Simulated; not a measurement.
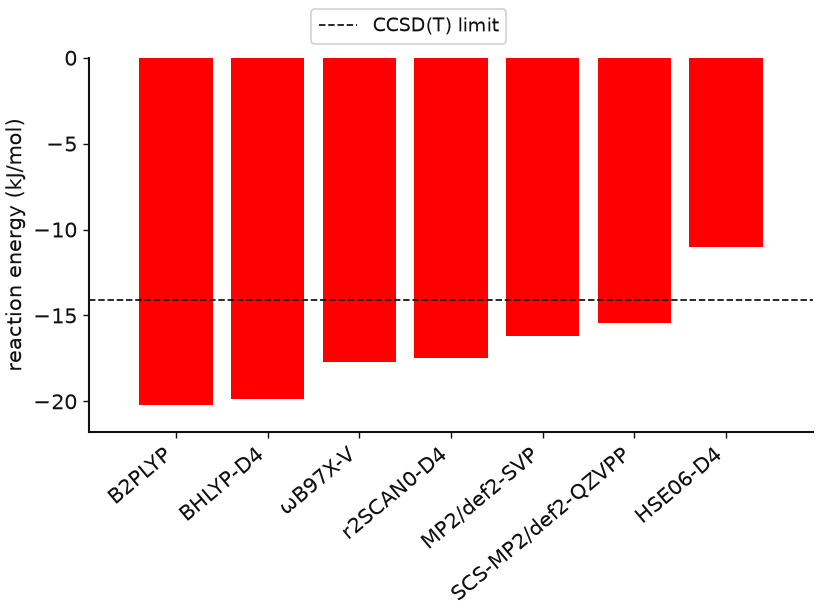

Electronic reaction energy of SiHOBr₂Cl (O[Si](Cl)(Br)Br) + H₂O (O) → SiH₂O₂Br₂ (O[Si](O)(Br)Br) + HCl (Cl) (SMILES in brackets) at several levels (functionals in def2-TZVPP unless a basis is named), isolated molecules at PBE0-D4 triple-zeta geometries, minima by their frequencies, no zero-point or thermal terms. The line is frozen-core CCSD(T) at the basis limit (MP2 extrapolated from triple and quadruple zeta, plus CCSD(T) less MP2 in a smaller set). B2PLYP holds a correlation term that converges slowly with the basis, so part of the distance to the limit is basis error. No dispersion term is added to B2PLYP. The distance of MP2/def2-SVP and SCS-MP2/def2-QZVPP to the limit includes basis error. The limit lies 6.7 kJ/mol from CCSD(T)/def2-TZVPP, so the line itself is uncertain by a part of that.

What do zero-point energy and temperature add?

Answer. Zero-point change −5.4 kJ/mol; at 298.15 K and 1 bar the CCSD(T) limit plus thermal terms gives an enthalpy of reaction of −20.2 and a free energy of −18.9 kJ/mol (harmonic PBE0-D4 modes, ideal gas).

What range do the values span, the line included?

Answer. From −20.2 kJ/mol (B2PLYP) to −11.0 kJ/mol (HSE06-D4).

Note: no scalar relativity up to krypton; outer-core shells are correlated without core-valence functions, which makes the correlated values less sure.
